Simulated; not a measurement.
# BH₃OSi (SMILES B[SiH]=O): what the fields show

```tsv
atom	x (Å)	y (Å)	z (Å)
B	0.2535	-0.5269	-0.8574
Si	-0.2354	0.4802	0.8018
O	-0.4596	1.9858	0.7443
H	-0.5923	-0.9660	-1.5763
H	1.3963	-0.6591	-1.1762
H	-0.3625	-0.3140	2.0638
```

Geometry: PBE0-D4/def2-TZVP.

Level of theory: RKS PBE0-D4/def2-TZVPP.

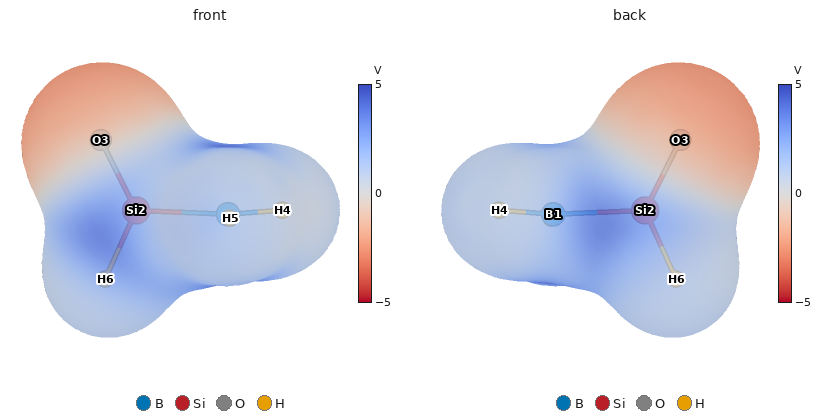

Figure 1. The molecular electrostatic potential painted on the density surface at 0.004 e/bohr³, seen from the front and from behind; red is negative and blue positive.

Question: Which sites attract a positive test charge, and which a negative one?

Answer: A positive charge is drawn to the negative regions and a negative charge to the positive ones. The most negative region (about −2.5 V) lies over O3, the most positive (about +3.9 V) over B1. O3 is a likely acceptor of a hydrogen bond.

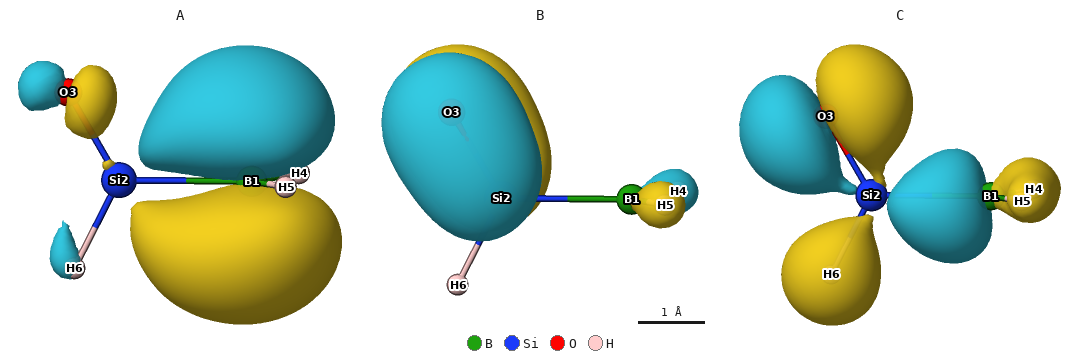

Figure 2. Three frontier orbitals at ±0.1 Å⁻³ᐟ² (yellow and cyan are the two phases), in no order.

Question: Which picture is the HOMO−1, the HOMO and the LUMO?

Answer: B is the HOMO−1 (−8.85 eV). By Hirshfeld shares it lies mainly on O3 (about 70 %) and Si2 (about 25 %). C is the HOMO (−7.77 eV). Its weight (Hirshfeld) is mainly on O3 (about 60 %), Si2 (about 20 %), B1 (about 10 %) and H6 (about 10 %). A is the LUMO (−3.15 eV). By Hirshfeld shares it lies mainly on B1 (about 65 %), Si2 (about 20 %), H4 (about 5 %) and H5 (about 5 %).

Question: What is the HOMO–LUMO gap?

Answer: 4.62 eV between the orbital energies.

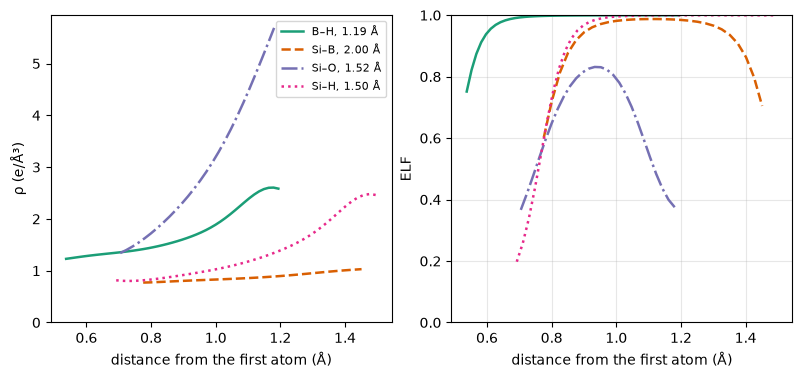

Figure 3. Total electron density and electron localisation function along straight lines between neighbouring atoms. The curves leave out the atomic cores.

Question: What can be read from the curves?

Answer: B–H (1.19 Å): the density is about 1.3 e/Å³ at the midpoint; the ELF climbs to about 1 towards the hydrogen, as it does in any bond to H (an ordinary covalent bond to hydrogen).
Si–B (2.00 Å): ρ is about 0.83 e/Å³ halfway; the ELF peaks at about 1 between the atoms (a shared electron pair).
Si–O (1.52 Å): the density is about 1.5 e/Å³ at the midpoint; the ELF peaks at about 0.85 between the atoms (a polar covalent bond).
Si–H (1.50 Å): ρ is about 0.8 e/Å³ halfway; the ELF climbs to about 1 towards the hydrogen.

Cost: the PBE0-D4/def2-TZVPP run behind this (6 atoms in its input) took 1.6 s (wall time) on 2 threads of Arm Neoverse V1. The command was `dft run in.yaml --threads 2 --pin off --events-out ev --progress --plain --max-ram 4352MiB`. The host was shared, and the program was a development build.
